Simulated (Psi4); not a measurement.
Ge2H6: single-point calculation (part 1 of 2)

- system: Ge2H6, multiplicity 3
- method: MP3/6-31G*, UHF (Psi4 1.11)

The geometry is that of the parent species in another charge or spin state. The geometry comes from this level: PBE0-D4/def2-TZVP.

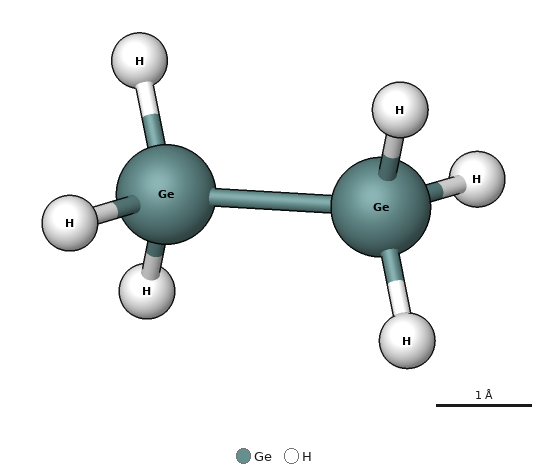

Figure 1. The structure (ball-and-stick view, seen at a tilt). Sticks mark near contacts. Bond lengths as drawn: Ge–Ge 2.42 Å and Ge–H 1.54 Å.

**Input (job.json)**
```
{
 "schema_name": "qcschema_input",
 "schema_version": 1,
 "molecule": {
  "schema_name": "qcschema_molecule",
  "schema_version": 2,
  "symbols": ["Ge", "Ge", "H", "H", "H", "H", "H", "H"],
  "geometry": [-1.07553762, 0.53273269, -1.94632342, 1.07553762, -0.53273269, 1.94632342, -0.68130296, -1.55945869, -3.92275018, -3.92584933, 0.83586366, -1.47415645, -0.04386054, 3.02728456, -3.01957448, 0.69434207, 1.56677193, 3.91757233, 3.92365725, -0.85124603, 1.47113289, 0.03301352, -3.01921543, 3.02777589],
  "molecular_charge": 0,
  "molecular_multiplicity": 3,
  "fix_symmetry": "c1",
  "fix_com": true,
  "fix_orientation": true
 },
 "driver": "energy",
 "model": {
  "method": "mp3",
  "basis": "6-31G*"
 },
 "keywords": {
  "reference": "uhf",
  "puream": true,
  "e_convergence": 1e-09,
  "d_convergence": 1e-08,
  "scf_type": "pk",
  "num_frozen_docc": 18,
  "maxiter": 100,
  "mp_type": "conv"
 }
}
```

Run on 1 thread of Intel Xeon @ 2.50GHz (Skylake/Cascade Lake), 176 GiB of memory available, shared host.

Run as:
```bash
psi4 --qcschema job.json -n 1 --memory 2200MB
```

**What the program printed**
```
Psi4 1.11 release

   => Loading Basis Set <=

    Name: 6-31G*
    Role: ORBITAL
    Keyword: BASIS

         ---------------------------------------------------------
                                   SCF
                              UHF Reference
                        1 Threads,   2098 MiB Core
         ---------------------------------------------------------

  ==> Geometry <==

    Molecular point group: c1
    Full point group: C1

    Geometry (in Bohr), charge = 0, multiplicity = 3:

       Center              X                  Y                   Z               Mass
    ------------   -----------------  -----------------  -----------------  -----------------
         GE          -1.075537620000     0.532732690000    -1.946323420000    73.921177761000
         GE           1.075537620000    -0.532732690000     1.946323420000    73.921177761000
         H           -0.681302960000    -1.559458690000    -3.922750180000     1.007825032230
         H           -3.925849330000     0.835863660000    -1.474156450000     1.007825032230
         H           -0.043860540000     3.027284560000    -3.019574480000     1.007825032230
         H            0.694342070000     1.566771930000     3.917572330000     1.007825032230
         H            3.923657250000    -0.851246030000     1.471132890000     1.007825032230
         H            0.033013520000    -3.019215430000     3.027775890000     1.007825032230

  Running in c1 symmetry.

  Rotational constants: A =      1.34167  B =      0.06991  C =      0.06991 [cm^-1]
  Rotational constants: A =  40222.39077  B =   2095.70758  C =   2095.70727 [MHz]
  Nuclear repulsion =  323.373940801592084

  Charge       = 0
  Multiplicity = 3
  Electrons    = 70
  Nalpha       = 36
  Nbeta        = 34

  ==> Algorithm <==

  SCF Algorithm Type is PK.
  DIIS enabled.
  MOM disabled.
  Fractional occupation disabled.
  Guess Type is SAD.
  Energy threshold   = 1.00e-09
  Density threshold  = 1.00e-08
  Integral threshold = 1.00e-12

  ==> Primary Basis <==

  Basis Set: 6-31G*
    Blend: 6-31G*
    Number of shells: 36
    Number of basis functions: 76
    Number of Cartesian functions: 82
    Spherical Harmonics?: true
    Max angular momentum: 2

  ==> Integral Setup <==

  Using in-core PK algorithm.
   Calculation information:
      Number of atoms:                   8
      Number of AO shells:              36
      Number of primitives:            110
      Number of atomic orbitals:        82
      Number of basis functions:        76

      Integral cutoff                 1.00e-12
      Number of threads:                 1

  Performing in-core PK
  Using 8564402 doubles for integral storage.
  We computed 196212 shell quartets total.
  Whereas there are 222111 unique shell quartets.

  ==> DiskJK: Disk-Based J/K Matrices <==

    J tasked:                  Yes
    K tasked:                  Yes
    wK tasked:                  No
    Memory [MiB]:             1573
    Schwarz Cutoff:          1E-12

  Minimum eigenvalue in the overlap matrix is 5.7323644833E-03.
  Reciprocal condition number of the overlap matrix is 1.3742791005E-03.
    Using symmetric orthogonalization.

  ==> Pre-Iterations <==

  SCF Guess: Superposition of Atomic Densities via on-the-fly atomic UHF (no occupation information).

   -------------------------
    Irrep   Nso     Nmo
   -------------------------
     A         76      76
   -------------------------
    Total      76      76
   -------------------------

  ==> Iterations <==

                        Total Energy        Delta E     RMS |[F,P]|

   @UHF iter SAD: -4145.53645935179611   -4.14554e+03   0.00000e+00
   @UHF iter   1: -4151.04773204500361   -5.51127e+00   4.26541e-02 DIIS/ADIIS
   @UHF iter   2: -4152.11715483636635   -1.06942e+00   3.52847e-02 DIIS/ADIIS
   @UHF iter   3: -4153.35358168385847   -1.23643e+00   3.32600e-03 DIIS/ADIIS
   @UHF iter   4: -4153.36882585631429   -1.52442e-02   4.80665e-04 DIIS/ADIIS
   @UHF iter   5: -4153.37014048828496   -1.31463e-03   1.45293e-04 DIIS/ADIIS
   @UHF iter   6: -4153.37037934656291   -2.38858e-04   4.70688e-05 DIIS
   @UHF iter   7: -4153.37042103439762   -4.16878e-05   1.93016e-05 DIIS
   @UHF iter   8: -4153.37043101084964   -9.97645e-06   7.78033e-06 DIIS
   @UHF iter   9: -4153.37043259561688   -1.58477e-06   2.56402e-06 DIIS
   @UHF iter  10: -4153.37043275350970   -1.57893e-07   1.26639e-06 DIIS
   @UHF iter  11: -4153.37043280393118   -5.04215e-08   4.81057e-07 DIIS
   @UHF iter  12: -4153.37043281258229   -8.65111e-09   1.52133e-07 DIIS
   @UHF iter  13: -4153.37043281368005   -1.09776e-09   1.15829e-07 DIIS
   @UHF iter  14: -4153.37043281441038   -7.30324e-10   1.05904e-07 DIIS
   @UHF iter  15: -4153.37043281526167   -8.51287e-10   9.47614e-08 DIIS
   @UHF iter  16: -4153.37043281754632   -2.28465e-09   5.73577e-08 DIIS
   @UHF iter  17: -4153.37043281847764   -9.31323e-10   2.49249e-08 DIIS
   @UHF iter  18: -4153.37043281855586   -7.82165e-11   1.19277e-08 DIIS
   @UHF iter  19: -4153.37043281856313   -7.27596e-12   5.03870e-09 DIIS
  Energy and wave function converged.

  ==> Post-Iterations <==

   @Spin Contamination Metric:   8.986482209E-03
   @S^2 Expected:                2.000000000E+00
   @S^2 Observed:                2.008986482E+00
   @S   Expected:                1.000000000E+00
   @S   Observed:                1.000000000E+00

    Orbital Energies [Eh]
    ---------------------

    Alpha Occupied:

       1A   -405.266879     2A   -405.266859     3A    -52.205709
       4A    -52.205692     5A    -46.297494     6A    -46.297478
       7A    -46.293473     8A    -46.293473     9A    -46.293470
      10A    -46.293470    11A     -7.234918    12A     -7.234864
      13A     -5.214171    14A     -5.213790    15A     -5.203185
      16A     -5.203185    17A     -5.203159    18A     -5.203159
      19A     -1.668236    20A     -1.659627    21A     -1.659626
      22A     -1.658561    23A     -1.656248    24A     -1.656247
      25A     -1.651703    26A     -1.651702    27A     -1.651546
      28A     -1.651546    29A     -0.837241    30A     -0.728683
      31A     -0.514668    32A     -0.514666    33A     -0.483291
      34A     -0.480732    35A     -0.480730    36A     -0.117008

    Alpha Virtual:

      37A      0.116804    38A      0.116805    39A      0.151638
      40A      0.186979    41A      0.186982    42A      0.197689
      43A      0.219771    44A      0.260452    45A      0.260453
      46A      0.296110    47A      0.316244    48A      0.316246
      49A      0.348805    50A      0.430534    51A      0.524933
      52A      0.524934    53A      0.703150    54A      0.719008
      55A      0.719016    56A      0.756207    57A      0.756207
      58A      0.770068    59A      0.770072    60A      0.935772
      61A      1.258913    62A      1.346860    63A      1.346872
      64A      1.410497    65A      1.420590    66A      1.420594
      67A      3.735362    68A      3.735364    69A      3.807611
      70A      3.807615    71A      3.897063    72A      3.899950
      73A      3.899954    74A      3.920647    75A      3.920651
      76A      3.948399

    Beta Occupied:

       1A   -405.263950     2A   -405.263930     3A    -52.203647
       4A    -52.203629     5A    -46.292984     6A    -46.292984
       7A    -46.292981     8A    -46.292981     9A    -46.292742
      10A    -46.292725    11A     -7.227228    12A     -7.227195
      13A     -5.201237    14A     -5.200839    15A     -5.200710
      16A     -5.200709    17A     -5.200670    18A     -5.200670
      19A     -1.658234    20A     -1.655716    21A     -1.655714
      22A     -1.653579    23A     -1.653577    24A     -1.651010
      25A     -1.649739    26A     -1.649738    27A     -1.649574
      28A     -1.649573    29A     -0.739936    30A     -0.677215
      31A     -0.495794    32A     -0.495792    33A     -0.465021
      34A     -0.465018

    Beta Virtual:

      35A     -0.092362    36A      0.141770    37A      0.141771
      38A      0.144816    39A      0.193052    40A      0.193053
      41A      0.193649    42A      0.231670    43A      0.251807
      44A      0.292175    45A      0.292175    46A      0.342934
      47A      0.342935    48A      0.351579    49A      0.379239
      50A      0.469185    51A      0.559370    52A      0.559372
      53A      0.738589    54A      0.738589    55A      0.764388
      56A      0.768690    57A      0.768691    58A      0.806399
      59A      0.806400    60A      0.981161    61A      1.268108
      62A      1.357327    63A      1.357341    64A      1.431058
      65A      1.431064    66A      1.434450    67A      3.748203
      68A      3.748205    69A      3.815262    70A      3.815265
      71A      3.911679    72A      3.912086    73A      3.912089
      74A      3.928356    75A      3.928361    76A      3.965083

    Final Occupation by Irrep:
              A
    DOCC [    34 ]
    SOCC [     2 ]
    NA   [    36 ]
    NB   [    34 ]

  @UHF Final Energy: -4153.37043281856313

   => Energetics <=

    Nuclear Repulsion Energy =            323.3739408015920844
    One-Electron Energy =               -6436.1252154725216315
    Two-Electron Energy =                1959.3808418523667569
    Total Energy =                      -4153.3704328185631311

  UHF NO Occupations:
  HONO-2 :   34  A 1.9976390
  HONO-1 :   35  A 1.0000000
  HONO-0 :   36  A 1.0000000
  LUNO+0 :   37  A 0.0023610
  LUNO+1 :   38  A 0.0011707
  LUNO+2 :   39  A 0.0003757
  LUNO+3 :   40  A 0.0003754

Computation Completed

Properties will be evaluated at   0.000000,   0.000000,   0.000000 [a0]

Properties computed using the SCF density matrix

 Multipole Moments:

 ------------------------------------------------------------------------------------
     Multipole            Electronic (a.u.)      Nuclear  (a.u.)        Total (a.u.)
 ------------------------------------------------------------------------------------

 L = 1.  Multiply by 2.5417464519 to convert [e a0] to [Debye]
 Dipole X            :          0.0000039            0.0000000            0.0000039
 Dipole Y            :         -0.0000039           -0.0000000           -0.0000039
 Dipole Z            :         -0.0000028            0.0000000           -0.0000028
 Magnitude           :                                                    0.0000062
```

The Psi4 run behind this (8 atoms in its input) took 16 s on one thread of Intel Xeon Platinum 8259CL (Skylake/Cascade Lake). The machine was shared with other jobs.
